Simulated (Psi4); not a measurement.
# Single-point calculation, with input and output: SiNH4O

- system: SiNH4O, multiplicity 4
- method: wB97X-V/6-311+G**, UKS (Psi4 1.11)

The geometry is that of the parent species in another charge or spin state. The geometry comes from this level: PBE0-D4/def2-TZVP.

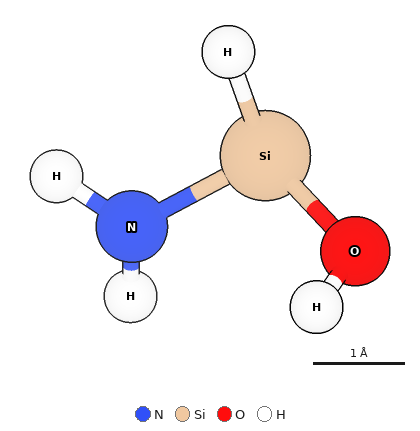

Figure 1. The input geometry (ball-and-stick view, seen at a tilt). Bond lengths as drawn: H–N 1.01 Å, H–O 0.96 Å, H–Si 1.50 Å, N–Si 1.72 Å and O–Si 1.65 Å.

Results in brief

```csv
quantity,value
outcome,converged
total energy,−421.595857 hartree
basis functions,98
⟨S²⟩,3.754
dipole moment,1.29 D
hardware,"1 thread of Intel Xeon (Granite Rapids), 32 GiB of memory available, shared host"
wall time,8.6 min
peak memory,0.92 GiB
```

Input file (calc.py)
```python
import psi4

psi4.set_memory('2200 MB')
psi4.set_num_threads(1)
psi4.set_output_file('h4nosi.out', False)

with open('h4nosi.xyz') as f:
    atoms = ''.join(f.readlines()[2:])
molecule = psi4.geometry('0 4\n' + atoms + 'symmetry c1')

psi4.set_options({
    'basis': '6-311+G**',
    'reference': 'uks',
    'puream': True,
    'e_convergence': 1e-09,
    'd_convergence': 1e-06,
    'scf_type': 'pk',
    'dft_radial_points': 99,
    'dft_spherical_points': 590,
    'maxiter': 150,
    'orbital_optimizer_package': 'ooo',
})

energy_value, wavefunction = psi4.energy("wb97x-v", return_wfn=True)
print(f'total energy {energy_value:.8f} hartree = {energy_value * 27.211386:.5f} eV')
for k, v in sorted(psi4.core.scalar_variables().items()):
    print(f'{k:45s} {v:18.10f}')
```

File h4nosi.xyz
```
7
H4NOSi
N     -0.694900     0.548300    -0.575200
Si     0.293100     0.159000     0.781300
O      1.622900    -0.672400     0.270300
H     -0.355900     1.168100    -1.294800
H     -1.685800     0.673200    -0.432900
H     -0.599100    -0.661900     1.664700
H      1.480900    -1.282400    -0.459000
```

Launched with:
```bash
python calc.py
```

Log
```
Psi4 1.11 release

   => Loading Basis Set <=

    Name: 6-311+G**
    Role: ORBITAL
    Keyword: BASIS

         ---------------------------------------------------------
                                   SCF
                              UKS Reference
                        1 Threads,   2098 MiB Core
         ---------------------------------------------------------

  ==> Geometry <==

    Molecular point group: c1
    Full point group: C1

    Geometry (in Angstrom), charge = 0, multiplicity = 4:

       Center              X                  Y                   Z               Mass
    ------------   -----------------  -----------------  -----------------  -----------------
         N           -1.069999038298     0.527859626059    -0.859060984054    14.003074004430
         SI          -0.081999038298     0.138559626059     0.497439015946    27.976926534650
         O            1.247800961702    -0.692840373941    -0.013560984054    15.994914619570
         H           -0.730999038298     1.147659626059    -1.578660984054     1.007825032230
         H           -2.060899038298     0.652759626059    -0.716760984054     1.007825032230
         H           -0.974199038298    -0.682340373941     1.380839015946     1.007825032230
         H            1.105800961702    -1.302840373941    -0.742860984054     1.007825032230

  Running in c1 symmetry.

  Rotational constants: A =      0.80838  B =      0.24625  C =      0.19927 [cm^-1]
  Rotational constants: A =  24234.56986  B =   7382.40498  C =   5974.09148 [MHz]
  Nuclear repulsion =  111.033668793337753

  Charge       = 0
  Multiplicity = 4
  Electrons    = 33
  Nalpha       = 18
  Nbeta        = 15

  ==> Algorithm <==

  SCF Algorithm Type is PK.
  DIIS enabled.
  MOM disabled.
  Fractional occupation disabled.
  Guess Type is SAD.
  Energy threshold   = 1.00e-09
  Density threshold  = 1.00e-06
  Integral threshold = 1.00e-12

  ==> Primary Basis <==

  Basis Set: 6-311+G**
    Blend: 6-311+G**
    Number of shells: 50
    Number of basis functions: 98
    Number of Cartesian functions: 101
    Spherical Harmonics?: true
    Max angular momentum: 2

  ==> DFT Potential <==

   => LibXC <=

    Version 7.1.2

   => Composite Functional: WB97X-V <=

    wB97X-V Hyb-GGA Exchange-Correlation Functional

    Deriv               =              1
    GGA                 =           TRUE
    Meta                =          FALSE

    Exchange Hybrid     =           TRUE
    MP2 Hybrid          =          FALSE

   => Exchange-Correlation Functionals <=

    1.0000   wB97X-V range-separated functional

   => Exact (HF) Exchange <=

    0.8330            HF,LR [omega = 0.3000]
    0.1670               HF

   => LibXC Density Thresholds  <==

    XC_HYB_GGA_XC_WB97X_V:  1.00E-14

   => VV10 Non-Local Parameters <=

    VV10 B              =     6.0000E+00
    VV10 C              =     1.0000E-02

   => Molecular Quadrature <=

    Radial Scheme          =       TREUTLER
    Pruning Scheme         =           NONE
    Nuclear Scheme         =       TREUTLER

    Blocking Scheme        =         OCTREE
    BS radius alpha        =              1
    Pruning alpha          =              1
    Radial Points          =             99
    Spherical Points       =            590
    Total Points           =         393765
    Total Blocks           =           2844
    Max Points             =            256
    Max Functions          =             98
    Weights Tolerance      =       1.00E-15

  ==> Integral Setup <==

  Using in-core PK algorithm.
   Calculation information:
      Number of atoms:                   7
      Number of AO shells:              50
      Number of primitives:             87
      Number of atomic orbitals:       101
      Number of basis functions:        98

      Integral cutoff                 1.00e-12
      Number of threads:                 1

  Performing in-core PK
  Using 35305578 doubles for integral storage.
  We computed 753689 shell quartets total.
  Whereas there are 813450 unique shell quartets.

  Computing range-separated integrals for PK
  We computed 753689 wK shell quartets total.
  Whereas there are 813450 wK unique shell quartets.

  ==> DiskJK: Disk-Based J/K Matrices <==

    J tasked:                  Yes
    K tasked:                  Yes
    wK tasked:                 Yes
    Omega:               3.000E-01
    Memory [MiB]:              703
    Schwarz Cutoff:          1E-12

  Cached 50.0% of DFT collocation blocks in 0.437 [GiB].

  Minimum eigenvalue in the overlap matrix is 1.7258311376E-03.
  Reciprocal condition number of the overlap matrix is 2.3361925910E-04.
    Using symmetric orthogonalization.

  ==> Pre-Iterations <==

  SCF Guess: Superposition of Atomic Densities via on-the-fly atomic UHF (no occupation information).

   -------------------------
    Irrep   Nso     Nmo
   -------------------------
     A         98      98
   -------------------------
    Total      98      98
   -------------------------

  ==> Iterations <==

                        Total Energy        Delta E     RMS |[F,P]|

   @UKS iter SAD:  -421.10345750802730   -4.21103e+02   0.00000e+00
   @UKS iter   1:  -421.26334433462307   -4.21263e+02   8.51677e-03 ADIIS+DIIS
   @UKS iter   2:  -421.26334433462307    0.00000e+00   9.79697e-03 EDIIS+DIIS
   @UKS iter   3:  -421.54830307446719   -2.84959e-01   1.37651e-03 EDIIS+DIIS
   @UKS iter   4:  -421.55499604770517   -6.69297e-03   9.64033e-04 EDIIS+DIIS
   @UKS iter   5:  -421.56097177099332   -5.97572e-03   3.37408e-04 ADIIS+DIIS
   @UKS iter   6:  -421.56343049633892   -2.45873e-03   2.13003e-04 ADIIS+DIIS
   @UKS iter   7:  -421.56630439390625   -2.87390e-03   1.90251e-04 ADIIS+DIIS
   @UKS iter   8:  -421.56882909909962   -2.52471e-03   1.77552e-04 ADIIS+DIIS
   @UKS iter   9:  -421.57070386055415   -1.87476e-03   1.77750e-04 ADIIS+DIIS
[... 64 lines of further cycles ...]
   @UKS iter  74:  -421.59579362205403   -1.52546e-04   1.95784e-05 DIIS
   @UKS iter  75:  -421.59584522969919   -5.16076e-05   1.34859e-05 DIIS
   @UKS iter  76:  -421.59585267368482   -7.44399e-06   5.55992e-06 DIIS
   @UKS iter  77:  -421.59585559649253   -2.92281e-06   3.61637e-06 DIIS
   @UKS iter  78:  -421.59585643054027   -8.34048e-07   1.53038e-06 DIIS
   @UKS iter  79:  -421.59585660514824   -1.74608e-07   8.76317e-07 DIIS
   @UKS iter  80:  -421.59585668486903   -7.97208e-08   5.32126e-07 DIIS
   @UKS iter  81:  -421.59585670743564   -2.25666e-08   2.82003e-07 DIIS
   @UKS iter  82:  -421.59585671170538   -4.26974e-09   1.28184e-07 DIIS
   @UKS iter  83:  -421.59585671248345   -7.78073e-10   5.93882e-08 Converged
  Energy and wave function converged.

  ==> Post-Iterations <==

   Electrons on quadrature grid:
      Nalpha   =   17.9999987254 ; deviation = -1.275e-06
      Nbeta    =   15.0000001129 ; deviation = 1.129e-07
      Ntotal   =   32.9999988383 ; deviation = -1.162e-06

   @Spin Contamination Metric:   3.592002866E-03
   @S^2 Expected:                3.750000000E+00
   @S^2 Observed:                3.753592003E+00
   @S   Expected:                1.500000000E+00
   @S   Observed:                1.500000000E+00

    Orbital Energies [Eh]
    ---------------------

    Alpha Occupied:

       1A    -66.211335     2A    -19.255700     3A    -14.562405
       4A     -5.468268     5A     -3.820536     6A     -3.819847
       7A     -3.815987     8A     -1.184534     9A     -1.143163
      10A     -0.755780    11A     -0.737875    12A     -0.679497
      13A     -0.602141    14A     -0.565018    15A     -0.517174
      16A     -0.484968    17A     -0.348188    18A     -0.144840

    Alpha Virtual:

      19A      0.027510    20A      0.049112    21A      0.060103
      22A      0.094574    23A      0.101384    24A      0.123382
      25A      0.127895    26A      0.151103    27A      0.160754
      28A      0.166450    29A      0.183073    30A      0.210504
      31A      0.221584    32A      0.266189    33A      0.276291
      34A      0.300309    35A      0.318540    36A      0.335187
      37A      0.366456    38A      0.378477    39A      0.443710
      40A      0.513186    41A      0.546873    42A      0.589694
      43A      0.598662    44A      0.642965    45A      0.707825
      46A      0.724616    47A      0.781796    48A      0.820204
      49A      0.875198    50A      0.937818    51A      0.970455
      52A      1.063123    53A      1.117646    54A      1.137467
      55A      1.167632    56A      1.219274    57A      1.248773
      58A      1.317636    59A      1.323754    60A      1.436776
      61A      1.470350    62A      1.504695    63A      1.575687
      64A      1.623665    65A      1.662003    66A      1.746935
      67A      1.843298    68A      1.955584    69A      1.966812
      70A      2.072588    71A      2.123411    72A      2.374069
      73A      2.401272    74A      2.455383    75A      2.579427
      76A      2.649116    77A      2.681454    78A      2.766300
      79A      2.899098    80A      2.965039    81A      3.016444
      82A      3.152683    83A      3.180811    84A      3.381108
      85A      3.786523    86A      3.890803    87A      4.234212
      88A      4.705791    89A      5.071220    90A      5.118871
      91A      5.571365    92A      5.784000    93A     11.395347
      94A     11.502536    95A     11.543569    96A     35.497847
      97A     49.940255    98A    141.136546

    Beta Occupied:

       1A    -66.207751     2A    -19.253017     3A    -14.542252
       4A     -5.464195     5A     -3.816949     6A     -3.813134
       7A     -3.810876     8A     -1.175679     9A     -1.081125
      10A     -0.729491    11A     -0.714341    12A     -0.663994
      13A     -0.542617    14A     -0.511572    15A     -0.469634

    Beta Virtual:

      16A     -0.186677    17A     -0.037344    18A      0.045090
      19A      0.058278    20A      0.069675    21A      0.094418
      22A      0.129097    23A      0.141953    24A      0.147838
      25A      0.158682    26A      0.181300    27A      0.190304
      28A      0.196842    29A      0.209831    30A      0.230289
      31A      0.237238    32A      0.278866    33A      0.287830
      34A      0.312673    35A      0.334382    36A      0.349109
      37A      0.375314    38A      0.396752    39A      0.459515
      40A      0.535055    41A      0.568052    42A      0.606375
      43A      0.616179    44A      0.681539    45A      0.733278
      46A      0.750952    47A      0.819006    48A      0.867452
      49A      0.889344    50A      0.958259    51A      0.983696
      52A      1.093930    53A      1.123452    54A      1.144460
      55A      1.179206    56A      1.238060    57A      1.268258
      58A      1.332000    59A      1.338969    60A      1.448143
      61A      1.480988    62A      1.514650    63A      1.589673
      64A      1.634625    65A      1.668472    66A      1.752539
      67A      1.853137    68A      1.976857    69A      2.019833
      70A      2.088122    71A      2.128682    72A      2.426481
      73A      2.452146    74A      2.479820    75A      2.584013
      76A      2.658167    77A      2.699145    78A      2.782884
      79A      2.928480    80A      2.978239    81A      3.034841
      82A      3.160664    83A      3.186688    84A      3.387375
      85A      3.876719    86A      3.896931    87A      4.261905
      88A      4.731103    89A      5.077483    90A      5.124839
      91A      5.577219    92A      5.792554    93A     11.406631
      94A     11.506814    95A     11.547121    96A     35.522221
      97A     49.943525    98A    141.140995

    Final Occupation by Irrep:
              A
    DOCC [    15 ]
    SOCC [     3 ]
    NA   [    18 ]
    NB   [    15 ]

  @UKS Final Energy:  -421.59585671248203

   => Energetics <=

    Nuclear Repulsion Energy =            111.0336687933377533
    One-Electron Energy =                -799.8347499925175725
    Two-Electron Energy =                 294.5339214237205852
    DFT Exchange-Correlation Energy =     -27.4629649336793520
    Empirical Dispersion Energy =           0.0000000000000000
    VV10 Nonlocal Energy =                  0.1342679966565841
    Total Energy =                       -421.5958567124820320

  UHF NO Occupations:
  HONO-2 :   16  A 1.0000000
  HONO-1 :   17  A 1.0000000
  HONO-0 :   18  A 1.0000000
  LUNO+0 :   19  A 0.0007358
  LUNO+1 :   20  A 0.0004948
  LUNO+2 :   21  A 0.0001861
  LUNO+3 :   22  A 0.0001476

Computation Completed

Properties will be evaluated at   0.000000,   0.000000,   0.000000 [a0]

Properties computed using the SCF density matrix

 Multipole Moments:

 ------------------------------------------------------------------------------------
     Multipole            Electronic (a.u.)      Nuclear  (a.u.)        Total (a.u.)
 ------------------------------------------------------------------------------------

 L = 1.  Multiply by 2.5417464519 to convert [e a0] to [Debye]
 Dipole X            :          2.4693025           -2.4866306           -0.0173282
 Dipole Y            :         -0.3233340           -0.1750498           -0.4983837
 Dipole Z            :          1.6283021           -1.5405283            0.0877738
 Magnitude           :                                                    0.5063505

 ------------------------------------------------------------------------------------

	total time  =        514 seconds =       8.57 minutes
```

Standard output
```
total energy -421.59585671 hartree = -11472.20759 eV
CURRENT ENERGY                                   -421.5958567125
CURRENT REFERENCE ENERGY                         -421.5958567125
DFT FUNCTIONAL TOTAL ENERGY                      -421.5958567125
DFT TOTAL ENERGY                                 -421.5958567125
DFT VV10 ENERGY                                     0.1342679967
DFT XC ENERGY                                     -27.4629649337
GRID ELECTRONS ALPHA                               17.9999987254
GRID ELECTRONS BETA                                15.0000001129
GRID ELECTRONS TOTAL                               32.9999988383
NUCLEAR REPULSION ENERGY                          111.0336687933
ONE-ELECTRON ENERGY                              -799.8347499925
SCF ITERATION ENERGY                             -421.5958567125
SCF ITERATIONS                                     83.0000000000
SCF TOTAL ENERGY                                 -421.5958567125
TWO-ELECTRON ENERGY                               294.5339214237
XC GRID RADIAL POINTS                              99.0000000000
XC GRID SPHERICAL POINTS                          590.0000000000
XC GRID TOTAL POINTS                           393765.0000000000
```
